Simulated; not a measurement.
# The band structure of 1T-CdCl₂ bilayer

1T-CdCl₂ bilayer, with a = 3.851 Å in the plane. The bands below were calculated with the PBE functional (a plane-wave cutoff of 420 eV and 12 × 12 × 1 k-points). Zero is the top of the valence band.

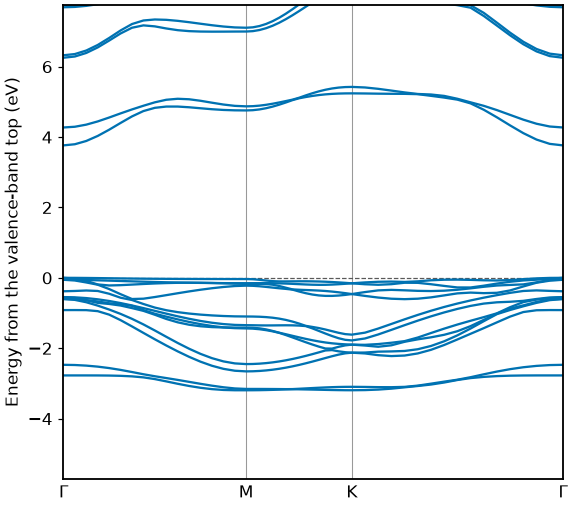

Both band edges lie at Γ on this path. The gap is 3.76 eV and direct on this path, to within 0.01 eV. The top valence bands (12 of them) reach down to −3.2 eV. Gaps from PBE tend to fall short of measured ones, often by a third or more. The run leaves out spin–orbit coupling, which splits some of these bands by up to a few tenths of an eV.

Measured cost: 50 s on 2 threads of Intel Xeon at 2.50GHz (Skylake/Cascade Lake), shared host (SCF, bands and DOS, PBE-D3(BJ), CdCl2, 6 atoms, k-mesh 12×12×1, cutoff 420 eV).
